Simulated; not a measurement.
# A look at 75SiO₂–12Al₂O₃–12CaO (mol %) glass

A 75SiO₂–12Al₂O₃–12CaO (mol %) glass at 2.65 g/cm³. 125 atoms were held at 4500 K as a melt, then quenched to 300 K at 10 K/ps, with the pair potential of Pedone and co-workers (2006). After that the atoms were relaxed with PBE in the fixed cell. At this density PBE finds a pressure of 2.4 GPa: the cell would rather grow. The frame is the periodic cell; solids at its faces reach over the edge.

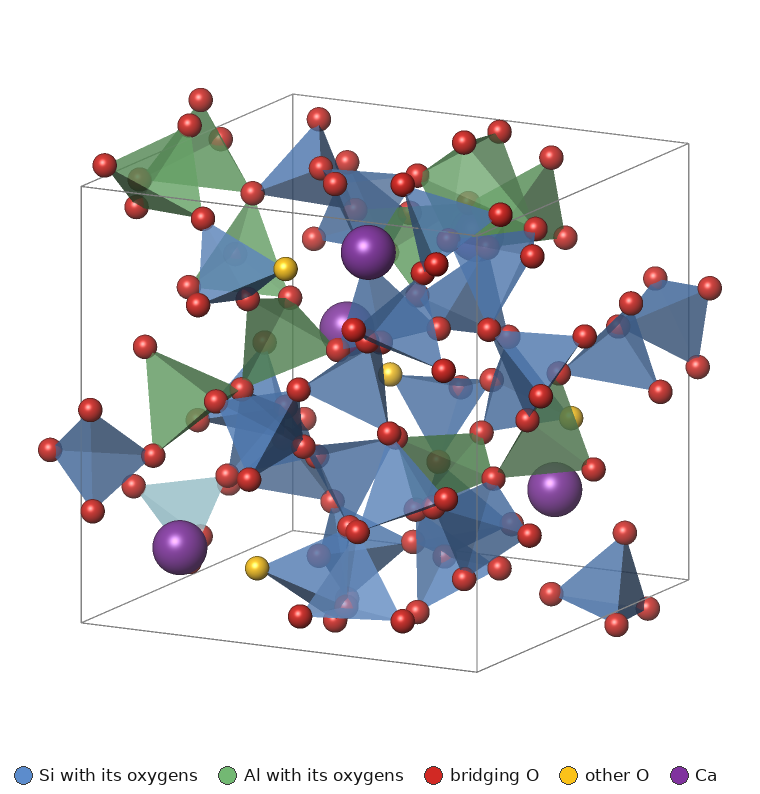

Each solid has a Si or Al atom inside and that atom's oxygens at its corners. 76 of the 80 oxygens (red) bridge: they belong to two or more such atoms. The other 4 (yellow) don't. Of the 84 pairs of neighbouring polyhedra, 82 share a corner and 2 an edge. Real glass of this kind has fewer aluminium atoms without exactly four oxygens; some of these come from the fast quench.

Values given without a source come from calculations.

Run time: 82 s on 4 threads of Intel Xeon 6975P-C (Granite Rapids), shared host (relaxation of atoms, PBE, CaAl2Si6O16, 125 atoms, k-mesh 1×1×1, cutoff 420 eV).
